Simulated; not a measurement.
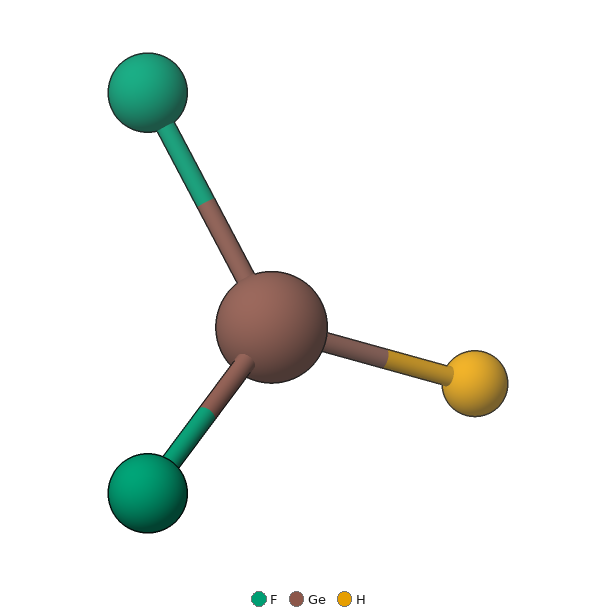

Charge +1, singlet. The geometry was computed by an optimisation with PBE0-D4/def2-TZVP. No frequency run is at hand to confirm it as a minimum. Properties computed with RKS PBE0-D4/def2-TZVPP.

Q: What is the HOMO–LUMO gap?

A: 9.31 eV.

Q: What is the HOMO energy (Kohn–Sham orbital)?

A: −18.94 eV.

Run time: the PBE0-D4/def2-TZVPP run behind this (4 atoms in its input) took 3.6 s on 2 threads of AMD EPYC 7571. The host was shared with other jobs. The program was a development build.
